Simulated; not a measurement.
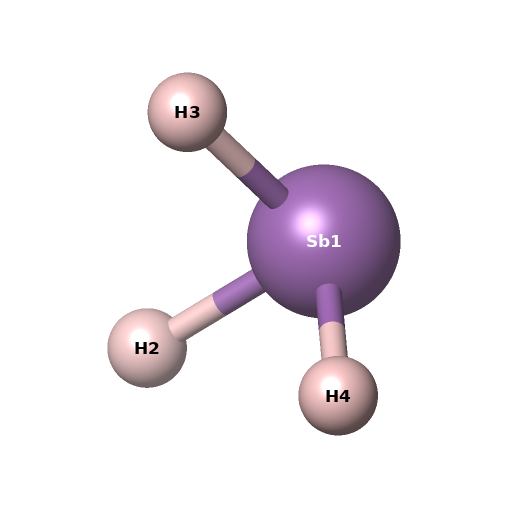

Numbered structure. The computed structure is the end point of a PBE0-D4/def2-TZVP optimisation. No frequency run is at hand to confirm it as a minimum.

> What is the geometry at Sb1?

Sb1 has 3 neighbours (H2 at 1.71, H3 at 1.71, H4 at 1.71 Å); the arrangement is trigonal pyramidal.

Time and hardware: the PBE0-D4/def2-TZVP relaxation behind this (4 atoms in its input) needed 1.8 s on 4 threads of Arm Neoverse V1. The host was shared, so the time is rough. The program was a development build.
